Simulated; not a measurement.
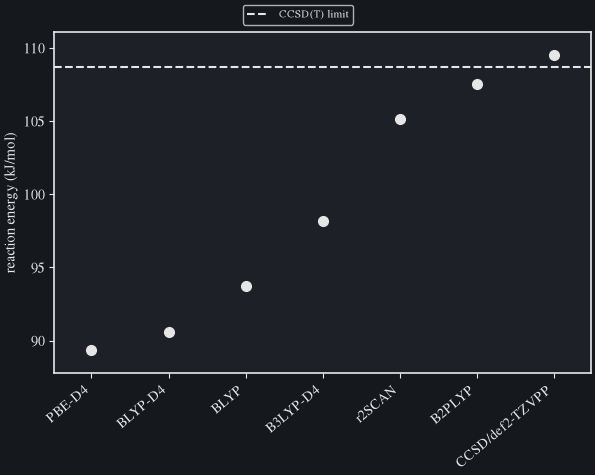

Electronic reaction energy of GaH₃SeO ([OH][GaH][SeH]) + SiHF₃ (F[SiH](F)F) → GaSiH₂OF₃ ([OH][GaH][Si](F)(F)F) + H₂Se ([SeH2]) (SMILES in brackets) at several levels (functionals in def2-TZVPP unless a basis is named), isolated molecules at PBE0-D4 triple-zeta geometries, minima by their frequencies, no zero-point or thermal terms. The line is frozen-core CCSD(T) at the basis limit (MP2 extrapolated from triple and quadruple zeta, plus CCSD(T) less MP2 in a smaller set). B2PLYP holds a correlation term that converges slowly with the basis, so part of the distance to the limit is basis error. No dispersion term is added to BLYP, r2SCAN and B2PLYP. The distance of CCSD/def2-TZVPP to the limit includes basis error.

**What do zero-point energy and temperature add?**

Zero-point change −6.6 kJ/mol; at 298.15 K and 1 bar the CCSD(T) limit plus thermal terms gives an enthalpy of reaction of 106.0 and a free energy of 102.4 kJ/mol (harmonic PBE0-D4 modes, ideal gas).

**What range do the values span, the line included?**

From 89.4 kJ/mol (PBE-D4) to 109.5 kJ/mol (CCSD/def2-TZVPP).

Note: no scalar relativity up to krypton; outer-core shells are correlated without core-valence functions, which makes the correlated values less sure.
